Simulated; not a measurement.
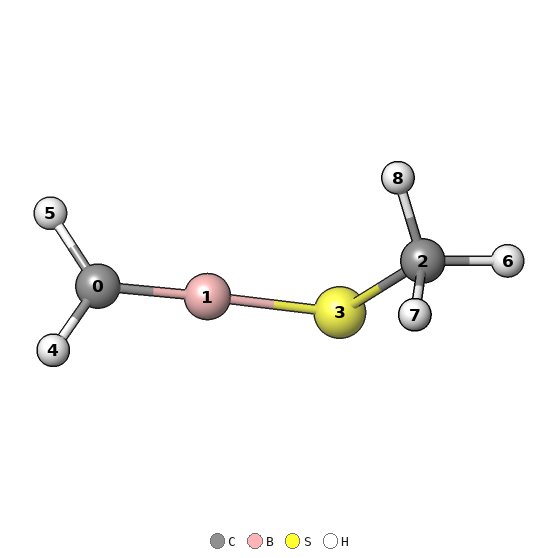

The structure as it stands in the input. Atoms are numbered from 0, in the order of the input.

Input file:

```yaml
crystal:
  periodic: [false, false, false]
  atoms:
    - {symbol: C, position_ang: [-0.693267, 1.161848, -1.186174]}
    - {symbol: B, position_ang: [-0.133154, -0.036819, -0.714568]}
    - {symbol: C, position_ang: [0.692680, -1.454430, 1.600606]}
    - {symbol: S, position_ang: [0.569891, -1.548011, -0.243837]}
    - {symbol: H, position_ang: [-1.781117, 1.301024, -1.298858]}
    - {symbol: H, position_ang: [-0.075043, 2.029629, -1.469742]}
    - {symbol: H, position_ang: [1.248660, -2.354682, 1.924147]}
    - {symbol: H, position_ang: [-0.317410, -1.458719, 2.048793]}
    - {symbol: H, position_ang: [1.242509, -0.545262, 1.902669]}
basis:
  gaussian: {orbitals: def2-TZVP}
hamiltonian: {xc: pbe0, dispersion: d4}
relax: {f_tol: 0.005, max_steps: 200}
```

It was started with:

```sh
dft run in.yaml --threads 2 --pin off --events-out ev --progress --plain --max-ram 4352MiB
```

Output (its end):

```
mean field -13660.34436128 eV, -502.0083959630 hartree, gradient 1.8e-5 eV, S^2 0.000000; 1 other end points of the search recorded, 0 dependent functions left out
the calculation of the forces begins
reference -13660.34439040 eV, -502.0083970331 hartree; 19, 19 occupied and 141, 141 virtual orbitals, 1020 factors
Total energy: -13660.48789610 eV, -502.0136707703 hartree
Atom 0 at    -0.694272     1.132358    -1.155991 Å, force    -0.001127     0.002485    -0.000811 eV/Å
Atom 1 at    -0.113463    -0.046221    -0.713779 Å, force     0.001237    -0.001940     0.000746 eV/Å
Atom 2 at     0.688779    -1.430150     1.575030 Å, force     0.000430     0.000166     0.000889 eV/Å
Atom 3 at     0.614394    -1.533559    -0.242990 Å, force    -0.000331    -0.000516    -0.000847 eV/Å
Atom 4 at    -1.766366     1.238854    -1.285219 Å, force     0.000189    -0.000241    -0.000188 eV/Å
Atom 5 at    -0.108454     2.013141    -1.397840 Å, force    -0.000250     0.000051     0.000070 eV/Å
Atom 6 at     1.151333    -2.354429     1.920770 Å, force    -0.000317     0.000238    -0.000153 eV/Å
Atom 7 at    -0.314320    -1.345246     1.986195 Å, force     0.000181    -0.000082     0.000056 eV/Å
Atom 8 at     1.296118    -0.580171     1.876859 Å, force    -0.000013    -0.000162     0.000238 eV/Å
Dipole moment:     0.102558    -0.157301     0.428758 e Å
```

The PBE0-D4/def2-TZVP run behind this (9 atoms in its input) took 48 s (wall time) on 2 threads of Arm Neoverse V2. The host was shared, and the program was a development build.
